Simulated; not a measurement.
## Electronic structure of C₃H₅F₂ (doublet) in real space

```yaml
atoms:
  - { symbol: C, position_ang: [-0.3561, 0.3243, 0.9418] }
  - { symbol: C, position_ang: [-0.0410, 0.4713, -0.5064] }
  - { symbol: C, position_ang: [0.6210, 1.7832, -0.8921] }
  - { symbol: F, position_ang: [-1.1991, 0.3440, -1.2351] }
  - { symbol: F, position_ang: [0.7844, -0.5565, -0.8950] }
  - { symbol: H, position_ang: [-1.3013, 0.7099, 1.3261] }
  - { symbol: H, position_ang: [0.4103, -0.0513, 1.6210] }
  - { symbol: H, position_ang: [0.8072, 1.7788, -1.9768] }
  - { symbol: H, position_ang: [1.5765, 1.8971, -0.3614] }
  - { symbol: H, position_ang: [-0.0355, 2.6281, -0.6411] }
```

Geometry: B3LYP-D3(BJ)/def2-SVP.

These are results of isolated molecule in a Gaussian basis; Kohn-Sham density functional theory, functional PBE0, not measurements.

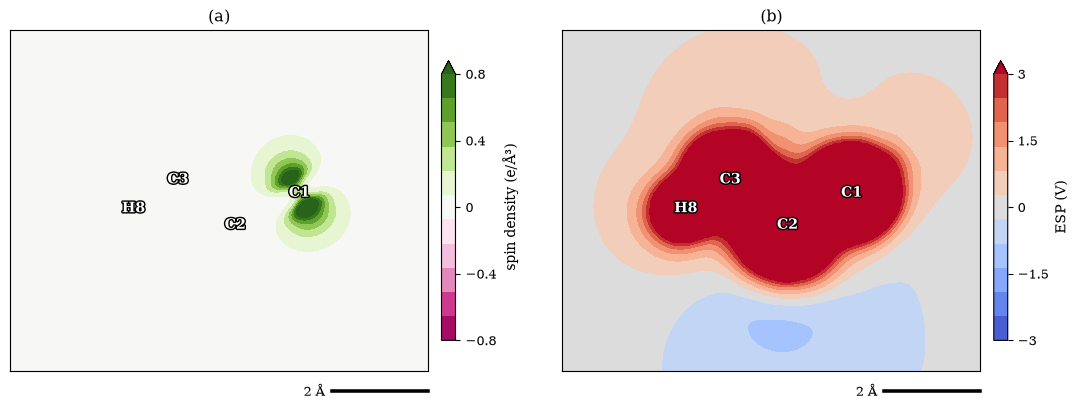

Figure 1. (a) spin density; (b) molecular electrostatic potential on the plane of atoms C1, C2 and C3.

> What does the map show?

- Atoms in the plane: C and H.
- The unpaired spin (1 electron) lies mostly on C1 (about 0.8), in electrons by Hirshfeld's partition.
- In this plane, outside the dense part of the molecule, the potential is most negative (−0.9 V) near F5, which lies off the plane.

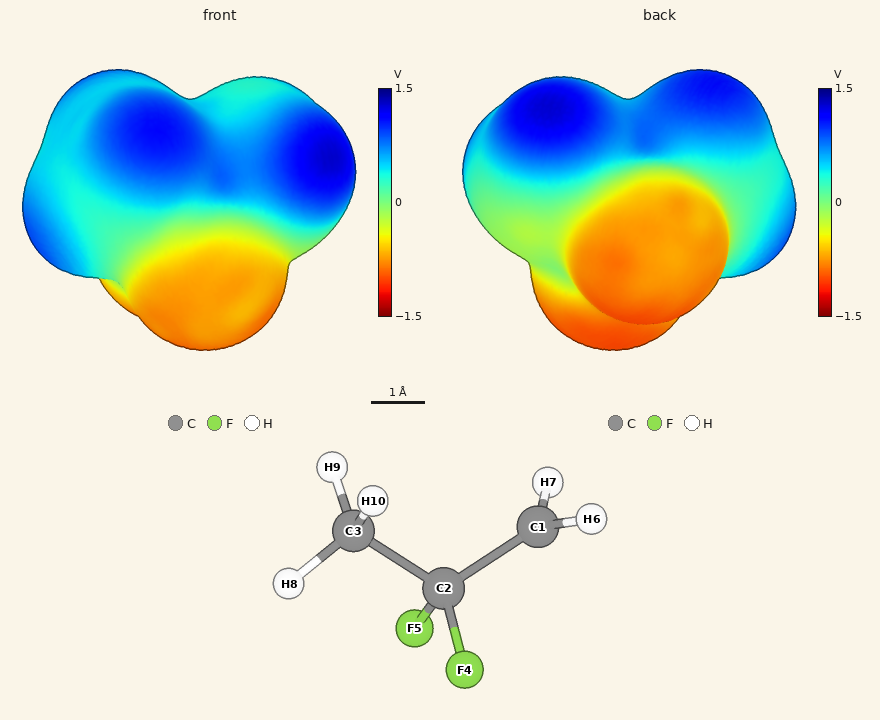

Figure 2. The electrostatic potential painted on the density surface at 0.002 e/bohr³, seen from the front and from behind; the colour scale runs from red (negative) to blue (positive). The bare structure is drawn below in the same view.

> Where is the surface potential most negative and most positive?

The most negative region (about −1.0 V) lies over F4 and F5, the most positive (about +1.3 V) over H6 and H7.

> How polar is the molecule by this calculation?

Its dipole moment is 2.42 D.

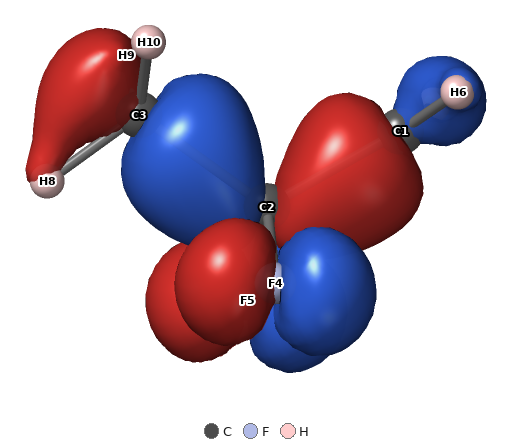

Figure 3. One frontier orbital at ±0.15 Å⁻³ᐟ² (red and blue are the two phases), seen across its widest extent.

> Which orbital is it: HOMO (β) or LUMO (β)?

The HOMO (β), at −9.67 eV. Its weight (Hirshfeld) is mainly on F4 (about 20 %), F5 (about 20 %), C2 (about 20 %), C3 (about 15 %) and C1 (about 15 %).

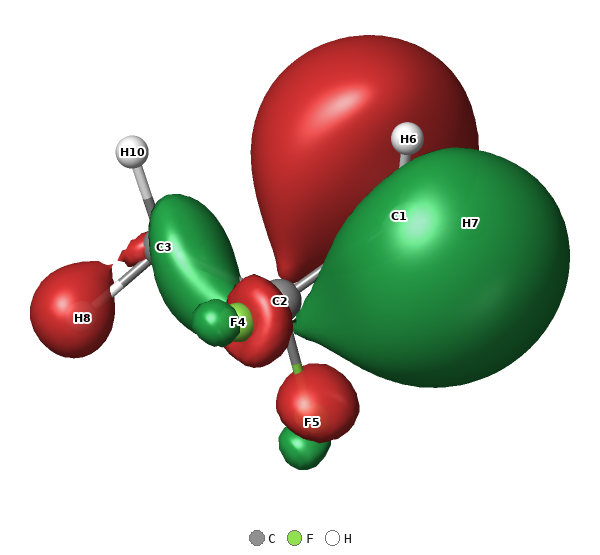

Figure 4. The LUMO (β) at ±0.1 Å⁻³ᐟ² (green and red are the two phases), seen at an oblique angle.

> What is the character of this orbital?

It lies mainly on C1 (about 65 %), C2 (about 10 %), H7 (about 10 %) and H6 (about 10 %). Its energy is −2.19 eV.

Cost: the run behind this (10 atoms in its input) needed 7.8 s of wall time on 2 threads of Arm Neoverse V2. Launch command: `dft run input.yaml --threads 2 --pin off --max-ram 4350MiB --events-out events.jsonl --progress --plain --runs-dir runs`. The host was shared with other jobs. The program was a development build.
